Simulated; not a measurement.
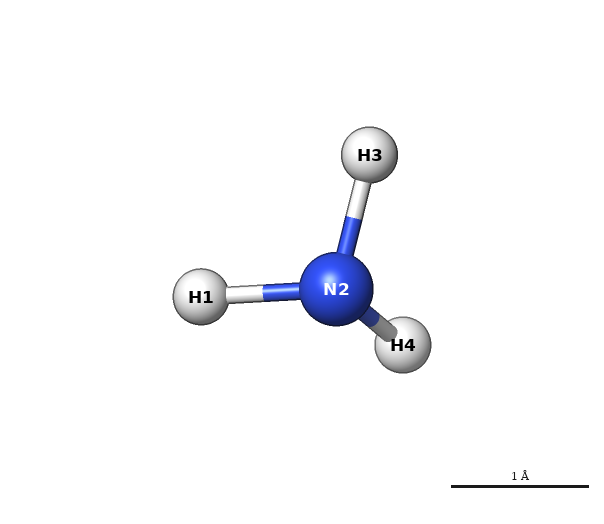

Atoms carry their numbers in the input. The computed structure is the end point of a PBE0-D4/def2-TZVP optimisation.

Give these bond angles: H1–N2–H3.

```csv
angle,degrees
H1–N2–H3,107.1
```

The PBE0-D4/def2-TZVP relaxation behind this (4 atoms in its input) needed 0.75 s of wall time on 4 threads of AMD EPYC 7R13. The host was shared, and the program was a development build.
